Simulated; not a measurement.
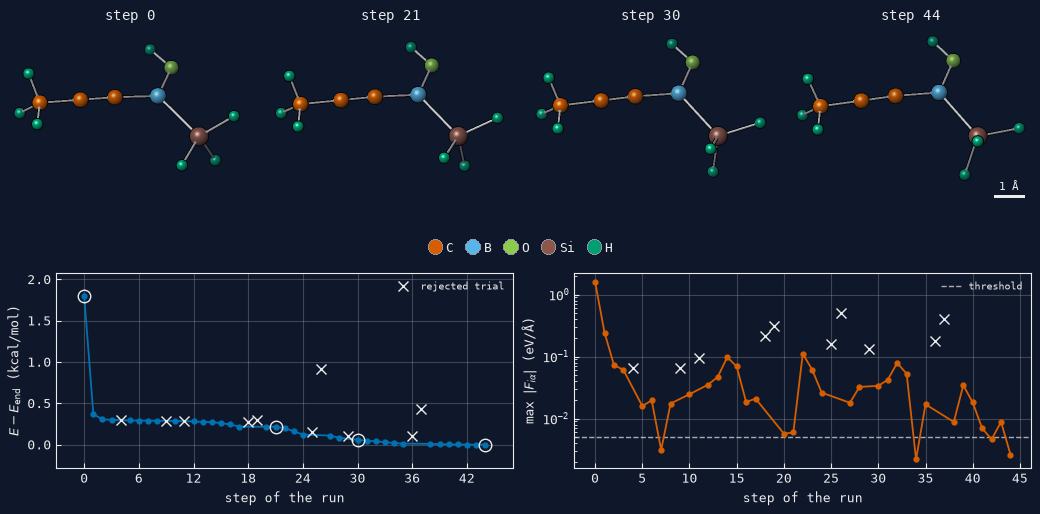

Frames of a relaxation of C3H7BOSi, marked on the history of the run. A ball-and-stick model, seen from a free direction.

The start comes from PBE-D4/def2-SVP.

The calculation used RKS PBE0-D4/def2-TZVP.

The input:
```yaml
crystal:
  periodic: [false, false, false]
  atoms:
    - {symbol: C, position_ang: [0.322382, -2.365364, 1.781608]}
    - {symbol: C, position_ang: [0.375553, -1.156854, 0.977216]}
    - {symbol: C, position_ang: [0.420299, -0.127976, 0.295775]}
    - {symbol: B, position_ang: [0.406347, 1.129938, -0.567313]}
    - {symbol: O, position_ang: [1.467805, 1.994621, -0.604567]}
    - {symbol: Si, position_ang: [-1.200551, 1.613154, -1.730803]}
    - {symbol: H, position_ang: [1.246001, -2.970108, 1.662574]}
    - {symbol: H, position_ang: [-0.542864, -3.004640, 1.507962]}
    - {symbol: H, position_ang: [0.229385, -2.116384, 2.860012]}
    - {symbol: H, position_ang: [2.192549, 1.692452, -0.021455]}
    - {symbol: H, position_ang: [-2.294735, 0.579678, -1.659154]}
    - {symbol: H, position_ang: [-0.805360, 1.762109, -3.180811]}
    - {symbol: H, position_ang: [-1.796409, 2.934575, -1.306145]}
basis:
  gaussian: {orbitals: def2-TZVP}
hamiltonian: {xc: pbe0, dispersion: d4}
relax: {f_tol: 0.005, max_steps: 150}
```

Run as
```bash
dft run in.yaml --threads 4 --pin off --events-out ev --progress --plain --max-ram 10444MiB
```

Describe the path.

The atom that moves furthest after the best rigid fit is H13 (1.26 Å). Largest moves by element: H 1.26 Å, O 0.39 Å, C 0.19 Å, B 0.17 Å, Si 0.04 Å. Near-neighbour distances that change, for instance: C2–C3 1.235 → 1.211 Å, C1–H7 1.110 → 1.093 Å, Si6–H11 1.507 → 1.491 Å, O5–H10 0.978 → 0.963 Å. Among the angles between lasting bonds that change: B4–Si6–H11 112.5° → 110.0°, O5–B4–Si6 116.4° → 118.7°. Among other motions, groups turn about B4–Si6 by about 60°. The energy falls by 1.79 kcal/mol in 34 accepted moves (44 points after the start). Largest force component: 1.6 eV/Å at the start, 0.0026 eV/Å at the end. The line search rejected the trial steps at points 4, 9, 11, 18, 19, 25, 26, 29 and more of the run, counted from 0. The forces were under the threshold at step 7 (counted from 0), but the run went on from there. The run took 94 s on 4 threads of Intel Xeon 6975P-C, on a shared host. From step 0 to 21: H13 moves most (0.42 Å), energy −1.58 kcal/mol. From step 21 to 30: H13 moves most (0.48 Å), energy −0.16 kcal/mol. From step 30 to 44: H atoms move most (0.38 Å), energy −0.06 kcal/mol.

```tsv
step	E − E(0), kcal/mol	largest force component, eV/Å	note
0	0.00	1.6172	
1	-1.42	0.2440	
2	-1.49	0.0731	
3	-1.49	0.0610	
4	-1.49	0.0666	rejected
5	-1.50	0.0159	
6	-1.50	0.0196	
7	-1.50	0.0031	
8	-1.50	0.0175	
9	-1.50	0.0643	rejected
10	-1.51	0.0247	
12	-1.51	0.0354	
14	-1.52	0.0977	
15	-1.53	0.0692	
17	-1.57	0.0210	
19	-1.49	0.3070	rejected
21	-1.58	0.0060	
23	-1.63	0.0613	
24	-1.67	0.0262	
26	-0.88	0.5051	rejected
28	-1.71	0.0324	
30	-1.73	0.0337	
31	-1.75	0.0422	
33	-1.76	0.0528	
35	-1.78	0.0170	
37	-1.36	0.4113	rejected
39	-1.79	0.0345	
40	-1.79	0.0182	
42	-1.79	0.0046	
44	-1.79	0.0026
```
